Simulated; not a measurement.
# F-CC-F chair bilayer from above and from the side

F-CC-F chair bilayer; a = 2.598 Å in the plane. This is the relaxed structure, by PBE with D3(BJ) dispersion.

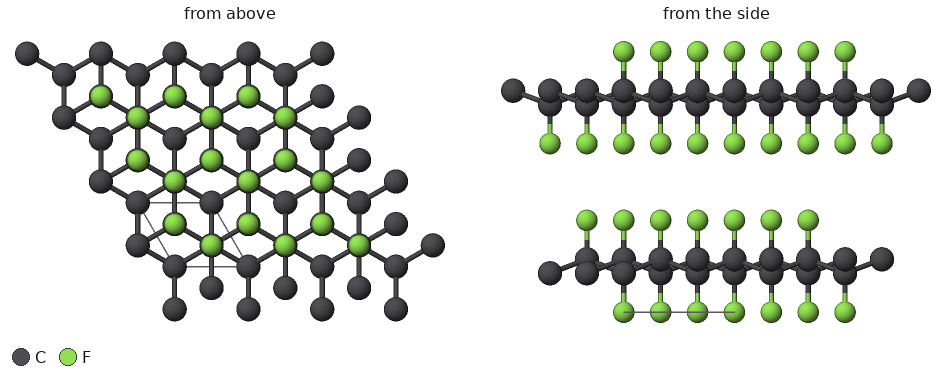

Two layers lie on one another. The gap between them, from the highest nuclei of one to the lowest of the next, measures 2.70 Å, and no bonds cross it. The closest atoms on its two sides are 3.09 Å apart. Each C has three C and one F neighbours, 1.37–1.58 Å away, at the corners of a distorted tetrahedron.

Cost of the run (cell relaxation, PBE-D3(BJ), CF, 8 atoms, k-mesh 18×18×1, cutoff 420 eV): 54 s of wall time on 4 threads of Arm Neoverse V2, shared host.
